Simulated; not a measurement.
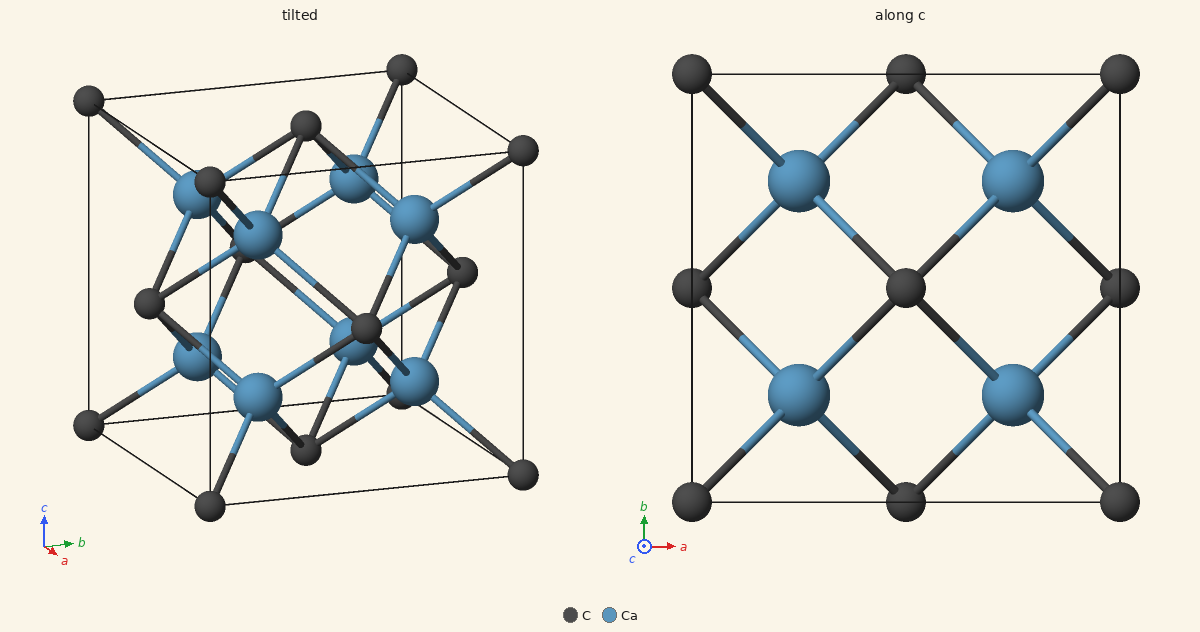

Shown here is a ball-and-stick view of the crystal, taken slightly off an axis and along the c axis. The outline marks the conventional unit cell.

Ca2C, antifluorite, space group Fm-3m (No. 225), a = 6.052 Å, b = 6.052 Å, c = 6.052 Å, α = 90.00°, β = 90.00°, γ = 90.00°. Starting structure: a structure type filled with these elements by a generator (whether the compound takes this form wasn't checked). The cell was then strained or its atoms displaced on purpose. A calculation with the program used it as input.

This one geometry was computed with an electronic-structure code (DFT, plane waves, PAW) at three levels of theory: PBE, r2SCAN and HSE06. It was relaxed with r2SCAN and then strained.

How does the band gap change with the level of theory?

PBE: a gap of 0.09 eV, direct; r2SCAN: a gap of 0.29 eV, direct; HSE06: a gap of 0.72 eV, direct.

Collect the results in a table.

| level | cutoff (eV) | k-mesh of the run's cell | gap (eV) | pressure (GPa) |
| --- | --- | --- | --- | --- |
| PBE | 420 | 8×8×8 | 0.09 | 7.5 |
| r2SCAN | 500 | 8×8×8 | 0.29 | 6.9 |
| HSE06 | 420 | 6×6×6 | 0.72 | 7.4 |

Gaps are taken on the k-mesh, the band path or extra points of each run.

Wall-clock times with 3 atoms in the input: PBE single point, 1.3 s; r2SCAN single point, 2.6 s; HSE06 single point, 54 s. They ran on 4 threads (processor not recorded). Launch command: `dft run input.yaml --threads 4 --pin off --max-ram 3686MiB --backend cpu --events-out ev --progress --plain --runs-dir out`. This isn't a like-for-like benchmark. The program was a development build.
